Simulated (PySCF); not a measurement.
**C$_{4}$H$_{12}$N$_{4}$Si: density, localisation and related maps**

```xyz
21

C    -2.7018   -0.0303    0.6014
N    -2.1606    0.2771   -0.7057
C    -0.8753   -0.3649   -0.9579
Si    0.5428    0.4421    0.0434
N     0.3152    2.1364   -0.1001
C     0.4919   -0.2579    1.7912
N     0.4329   -0.6748    2.8572
N     2.1686    0.1296   -0.4214
C     2.8468   -1.1332   -0.2422
H    -3.6785    0.4411    0.7012
H    -2.8107   -1.1100    0.7865
H    -2.0396    0.3736    1.3674
H    -2.8263   -0.0243   -1.4131
H    -0.9196   -1.4523   -0.7745
H    -0.6549   -0.2358   -2.0197
H    -0.6305    2.4673   -0.1941
H     0.8763    2.7781    0.4340
H     2.5308    0.6492   -1.2057
H     2.4893   -1.5980    0.6745
H     3.9218   -0.9687   -0.1507
H     2.6725   -1.8275   -1.0724
```

Geometry: GFN2-xTB.

Computed with PBE0/pcSseg-1, SCF density, gas phase, non-relativistic (PySCF 2.14.0).

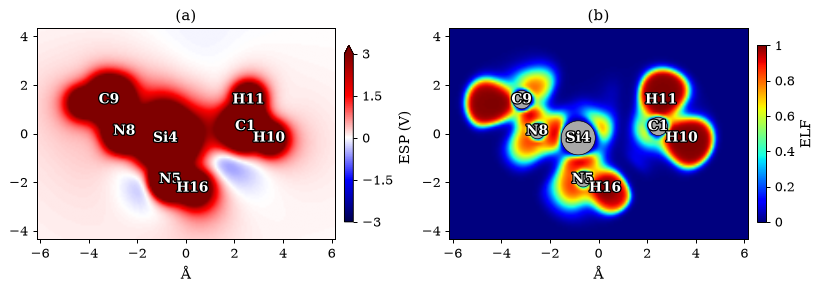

Figure 1. (a) electrostatic potential; (b) electron localisation function on the plane of atoms H10, C1 and H11. Grey discs cover the atomic cores in the ELF map.

Q: What do the fields say about this system?

A: The section cuts through C, Si, N and H sites. Si–N (1.72 Å): the ELF peaks at about 0.90 between the atoms: a polar covalent bond. N–H (1.01 Å): the ELF climbs to about 1 towards the hydrogen, as it does in any bond to H (an ordinary covalent bond to hydrogen). C–H (1.09 Å): the ELF climbs to about 1 towards the hydrogen; a covalent bond by its length. In this plane, outside the dense part of the molecule, the potential is most negative (−0.5 V) near N2, which lies off the plane.

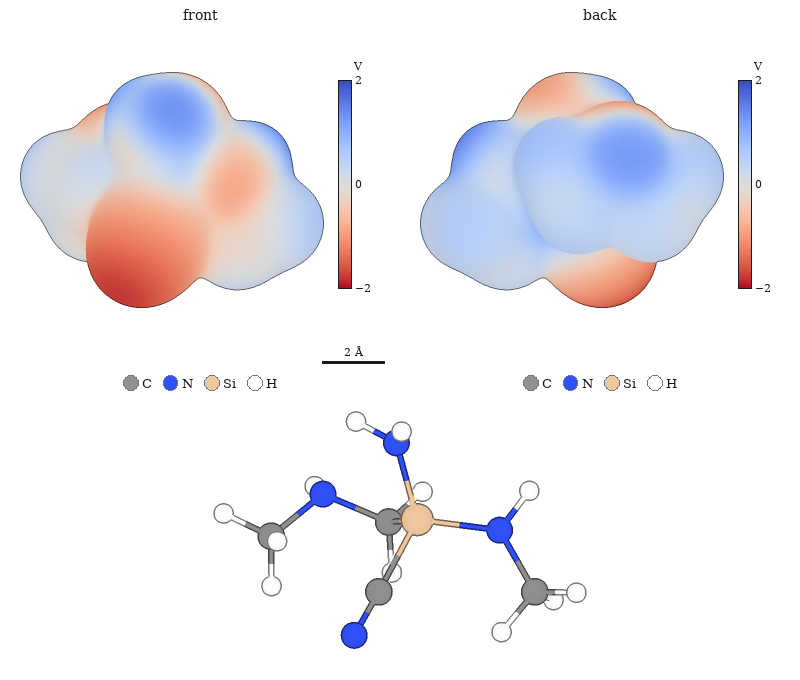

Figure 2. The electrostatic potential painted on the density surface at 0.001 e/bohr³, seen from the front and from behind; the colour scale runs from red (negative) to blue (positive). The bare structure is drawn below in the same view.

Q: Which sites attract a positive test charge, and which a negative one?

A: A positive charge is drawn to the negative regions and a negative charge to the positive ones. The most negative region (about −1.7 V, or −39 kcal/mol for a unit charge) lies over N7, the most positive (about +1.3 V, or +30 kcal/mol for a unit charge) over H17 and H18. N7 is a likely acceptor of a hydrogen bond.

Timing: the PBE0/pcSseg-1 NMR shielding run behind this (21 atoms in its input) took 1.8 min on one thread of Arm Neoverse N1, with a peak memory of 1 GiB. The host was shared with other jobs, which can slow a run.
